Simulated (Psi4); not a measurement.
**Single-point calculation, with input and output: SiH₂Cl₂ (charge −1) (part 1 of 2)**

SiH₂Cl₂, charge −1, multiplicity 2, computed with CCSD/6-311+G**, UHF (Psi4 1.11).

The geometry is that of the parent species in another charge or spin state. The geometry comes from this level: PBE0-D4/def2-TZVP.

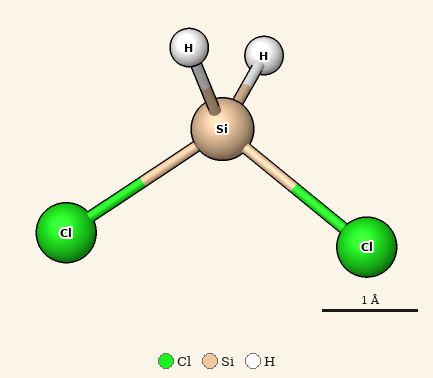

The input geometry (ball-and-stick view, seen at a tilt). Bond lengths as drawn: Cl–Si 2.04 Å and H–Si 1.48 Å.

Input (run.py):
```python
import numpy as np
from ase.calculators.psi4 import Psi4
from ase.io import read

atoms = read('cl2h2si.xyz')
calc = Psi4(atoms=atoms, method='ccsd', basis='6-311+G**', memory='1600MB', num_threads=1, charge=-1, multiplicity=2, label='calc', reference='uhf')
calc.psi4.set_options({'puream': True, 'e_convergence': 1e-09, 'd_convergence': 1e-08, 'scf_type': 'pk', 'num_frozen_docc': 15, 'maxiter': 100})
atoms.calc = calc

print(f'energy: {atoms.get_potential_energy():.6f} eV')
```

File cl2h2si.xyz:
```
5
Cl2H2Si
Cl    -1.036100    -0.393400     1.609300
Si     0.136800    -0.071700    -0.028900
Cl    -0.799200     1.196800    -1.324000
H      0.352000    -1.362200    -0.711200
H      1.396500     0.556600     0.413400
```

Machine: 1 thread of Intel Xeon @ 2.50GHz (Skylake/Cascade Lake), 32 GiB of memory available, shared host.

Launched with:
```bash
python run.py
```

Output:
```
=> Loading Basis Set <=

    Name: 6-311+G**
    Role: ORBITAL
    Keyword: BASIS

         ---------------------------------------------------------
                                   SCF
                              UHF Reference
                        1 Threads,   1525 MiB Core
         ---------------------------------------------------------

  ==> Geometry <==

    Molecular point group: c1
    Full point group: C1

    Geometry (in Angstrom), charge = -1, multiplicity = 2:

       Center              X                  Y                   Z               Mass
    ------------   -----------------  -----------------  -----------------  -----------------
         CL          -0.449802147562    -0.646337610799     1.520558629271    34.968852682000
         SI           0.723097852438    -0.324637610799    -0.117641370729    27.976926534650
         CL          -0.212902147562     0.943862389201    -1.412741370729    34.968852682000
         H            0.938297852438    -1.615137610799    -0.799941370729     1.007825032230
         H            1.982797852438     0.303662389201     0.324658629271     1.007825032230

  Running in c1 symmetry.

  Rotational constants: A =      0.47199  B =      0.08485  C =      0.07384 [cm^-1]
  Rotational constants: A =  14149.76769  B =   2543.71561  C =   2213.57312 [MHz]
  Nuclear repulsion =  191.963420987880852

  Charge       = -1
  Multiplicity = 2
  Electrons    = 51
  Nalpha       = 26
  Nbeta        = 25

  ==> Algorithm <==

  SCF Algorithm Type is PK.
  DIIS enabled.
  MOM disabled.
  Fractional occupation disabled.
  Guess Type is SAD.
  Energy threshold   = 1.00e-09
  Density threshold  = 1.00e-08
  Integral threshold = 1.00e-12

  ==> Primary Basis <==

  Basis Set: 6-311+G**
    Blend: 6-311+G**
    Number of shells: 50
    Number of basis functions: 102
    Number of Cartesian functions: 105
    Spherical Harmonics?: true
    Max angular momentum: 2

  ==> Integral Setup <==

  Using in-core PK algorithm.
   Calculation information:
      Number of atoms:                   5
      Number of AO shells:              50
      Number of primitives:             89
      Number of atomic orbitals:       105
      Number of basis functions:       102

      Integral cutoff                 1.00e-12
      Number of threads:                 1

  Performing in-core PK
  Using 27599262 doubles for integral storage.
  We computed 655837 shell quartets total.
  Whereas there are 813450 unique shell quartets.

  ==> DiskJK: Disk-Based J/K Matrices <==

    J tasked:                  Yes
    K tasked:                  Yes
    wK tasked:                  No
    Memory [MiB]:             1144
    Schwarz Cutoff:          1E-12

  Minimum eigenvalue in the overlap matrix is 2.9080567302E-03.
  Reciprocal condition number of the overlap matrix is 4.2954471192E-04.
    Using symmetric orthogonalization.

  ==> Pre-Iterations <==

  SCF Guess: Superposition of Atomic Densities via on-the-fly atomic UHF (no occupation information).

   -------------------------
    Irrep   Nso     Nmo
   -------------------------
     A        102     102
   -------------------------
    Total     102     102
   -------------------------

  ==> Iterations <==

                        Total Energy        Delta E     RMS |[F,P]|

   @UHF iter SAD: -1208.92874472051290   -1.20893e+03   0.00000e+00
   @UHF iter   1: -1209.08808396855761   -1.59339e-01   2.75338e-03 ADIIS/DIIS
   @UHF iter   2: -1209.13801905067385   -4.99351e-02   1.06581e-03 ADIIS/DIIS
   @UHF iter   3: -1209.14671464825415   -8.69560e-03   3.21079e-04 ADIIS/DIIS
   @UHF iter   4: -1209.15177818142956   -5.06353e-03   1.93138e-04 ADIIS/DIIS
   @UHF iter   5: -1209.15436316110322   -2.58498e-03   1.02010e-04 ADIIS/DIIS
   @UHF iter   6: -1209.15528508800162   -9.21927e-04   4.86591e-05 DIIS
   @UHF iter   7: -1209.15544144475075   -1.56357e-04   1.85641e-05 DIIS
   @UHF iter   8: -1209.15545928475717   -1.78400e-05   9.38672e-06 DIIS
   @UHF iter   9: -1209.15546790981216   -8.62505e-06   6.74109e-06 DIIS
   @UHF iter  10: -1209.15547505024074   -7.14043e-06   7.05512e-06 DIIS
   @UHF iter  11: -1209.15546534244481    9.70780e-06   6.17289e-06 DIIS
   @UHF iter  12: -1209.15544397920485    2.13632e-05   3.03693e-06 DIIS
   @UHF iter  13: -1209.15544034654022    3.63266e-06   1.20252e-06 DIIS
   @UHF iter  14: -1209.15544041187968   -6.53395e-08   8.91256e-07 DIIS
   @UHF iter  15: -1209.15544056223530   -1.50356e-07   8.47295e-07 DIIS
   @UHF iter  16: -1209.15544073699425   -1.74759e-07   8.30692e-07 DIIS
   @UHF iter  17: -1209.15544115898729   -4.21993e-07   7.98483e-07 DIIS
   @UHF iter  18: -1209.15544269624570   -1.53726e-06   6.84452e-07 DIIS
   @UHF iter  19: -1209.15544506991000   -2.37366e-06   5.21023e-07 DIIS
   @UHF iter  20: -1209.15544536385141   -2.93941e-07   3.99158e-07 DIIS
   @UHF iter  21: -1209.15544612886629   -7.65015e-07   4.06451e-07 DIIS
   @UHF iter  22: -1209.15544615700060   -2.81343e-08   1.42338e-07 DIIS
   @UHF iter  23: -1209.15544617967680   -2.26762e-08   1.15071e-07 DIIS
   @UHF iter  24: -1209.15544618123999   -1.56319e-09   1.81258e-08 DIIS
   @UHF iter  25: -1209.15544618128638   -4.63842e-11   7.92710e-09 DIIS
  Energy and wave function converged.

  ==> Post-Iterations <==

   @Spin Contamination Metric:   1.226009234E-03
   @S^2 Expected:                7.500000000E-01
   @S^2 Observed:                7.512260092E-01
   @S   Expected:                5.000000000E-01
   @S   Observed:                5.000000000E-01

    Orbital Energies [Eh]
    ---------------------

    Alpha Occupied:

       1A   -104.698130     2A   -104.698115     3A    -68.720259
       4A    -10.426925     5A    -10.426908     6A     -7.894589
       7A     -7.894571     8A     -7.892413     9A     -7.892396
      10A     -7.892144    11A     -7.892126    12A     -6.060634
      13A     -4.169201    14A     -4.167566    15A     -4.166500
      16A     -0.989956    17A     -0.961225    18A     -0.587095
      19A     -0.419327    20A     -0.418000    21A     -0.416342
      22A     -0.342671    23A     -0.342409    24A     -0.327842
      25A     -0.309071    26A      0.058143

    Alpha Virtual:

      27A      0.159034    28A      0.180132    29A      0.189483
      30A      0.223558    31A      0.237126    32A      0.247554
      33A      0.250312    34A      0.261062    35A      0.275001
      36A      0.296925    37A      0.301322    38A      0.327705
      39A      0.338998    40A      0.361197    41A      0.367751
      42A      0.485382    43A      0.493277    44A      0.522197
      45A      0.633541    46A      0.666024    47A      0.674044
      48A      0.695026    49A      0.710654    50A      0.723285
      51A      0.751699    52A      0.787809    53A      0.800907
      54A      0.840542    55A      0.870506    56A      1.020986
      57A      1.101796    58A      1.169097    59A      1.249362
      60A      1.274387    61A      1.275927    62A      1.282024
      63A      1.284852    64A      1.290600    65A      1.313890
      66A      1.327217    67A      1.336524    68A      1.421906
      69A      1.585333    70A      1.606061    71A      1.626500
      72A      1.723223    73A      1.777077    74A      1.798643
      75A      1.862989    76A      1.971655    77A      2.008807
      78A      2.375069    79A      2.541001    80A      2.759504
      81A      2.763203    82A      2.765953    83A      2.770020
      84A      2.901386    85A      2.908638    86A      3.088811
      87A      3.089459    88A      6.190483    89A     10.494794
      90A     10.534715    91A     12.342445    92A     12.345199
      93A     12.395901    94A     26.822387    95A     26.865634
      96A     26.870709    97A     26.875846    98A     27.188249
      99A     27.235637   100A    143.970046   101A    219.349842
     102A    219.398927

    Beta Occupied:

       1A   -104.697683     2A   -104.697668     3A    -68.719892
       4A    -10.426214     5A    -10.426196     6A     -7.894390
       7A     -7.894372     8A     -7.891872     9A     -7.891854
      10A     -7.891570    11A     -7.891552    12A     -6.060214
      13A     -4.167478    14A     -4.167309    15A     -4.166337
      16A     -0.987442    17A     -0.958463    18A     -0.582797
      19A     -0.417821    20A     -0.416795    21A     -0.413801
      22A     -0.341478    23A     -0.339940    24A     -0.324679
      25A     -0.309738

    Beta Virtual:

      26A      0.174002    27A      0.196340    28A      0.197062
      29A      0.198693    30A      0.245179    31A      0.248343
      32A      0.255377    33A      0.265143    34A      0.265285
      35A      0.291279    36A      0.308790    37A      0.324697
      38A      0.328770    39A      0.346883    40A      0.367185
      41A      0.377960    42A      0.488134    43A      0.498537
      44A      0.529413    45A      0.638153    46A      0.667421
      47A      0.681065    48A      0.697511    49A      0.715520
      50A      0.726847    51A      0.753420    52A      0.791265
      53A      0.804598    54A      0.844447    55A      0.872771
      56A      1.024682    57A      1.102814    58A      1.169958
      59A      1.251383    60A      1.275660    61A      1.276596
      62A      1.283619    63A      1.286042    64A      1.292465
      65A      1.317025    66A      1.327951    67A      1.338056
      68A      1.424064    69A      1.586287    70A      1.607725
      71A      1.630152    72A      1.725063    73A      1.776488
      74A      1.800976    75A      1.865063    76A      1.974098
      77A      2.008346    78A      2.374206    79A      2.540419
      80A      2.760222    81A      2.764713    82A      2.766508
      83A      2.771759    84A      2.901927    85A      2.909442
      86A      3.088321    87A      3.088869    88A      6.191369
      89A     10.495829    90A     10.535705    91A     12.343998
      92A     12.345499    93A     12.396106    94A     26.822707
      95A     26.866202    96A     26.871232    97A     26.876142
      98A     27.188567    99A     27.235908   100A    143.970274
     101A    219.350304   102A    219.399387

    Final Occupation by Irrep:
              A
    DOCC [    25 ]
    SOCC [     1 ]
    NA   [    26 ]
    NB   [    25 ]

  @UHF Final Energy: -1209.15544618128638

   => Energetics <=

    Nuclear Repulsion Energy =            191.9634209878808520
    One-Electron Energy =               -2062.3119092673032355
    Two-Electron Energy =                 661.1930420981360612
    Total Energy =                      -1209.1554461812861518

  UHF NO Occupations:
  HONO-2 :   24  A 1.9998724
  HONO-1 :   25  A 1.9996477
  HONO-0 :   26  A 1.0000000
  LUNO+0 :   27  A 0.0003523
  LUNO+1 :   28  A 0.0001276
  LUNO+2 :   29  A 0.0000432
  LUNO+3 :   30  A 0.0000342

Computation Completed

Properties will be evaluated at   0.000000,   0.000000,   0.000000 [a0]

Properties computed using the SCF density matrix

 Multipole Moments:

 ------------------------------------------------------------------------------------
     Multipole            Electronic (a.u.)      Nuclear  (a.u.)        Total (a.u.)
 ------------------------------------------------------------------------------------

 L = 1.  Multiply by 2.5417464519 to convert [e a0] to [Debye]
 Dipole X            :         -5.1254014            3.3608640           -1.7645374
 Dipole Y            :          2.3018470           -1.5089095            0.7929375
 Dipole Z            :          0.8326753           -0.5468273            0.2858480
 Magnitude           :                                                    1.9555182

 ------------------------------------------------------------------------------------
```

The Psi4 run behind this (5 atoms in its input) took 2.4 min on one thread of Intel Xeon Platinum 8259CL (Skylake/Cascade Lake). The machine was shared with other jobs.
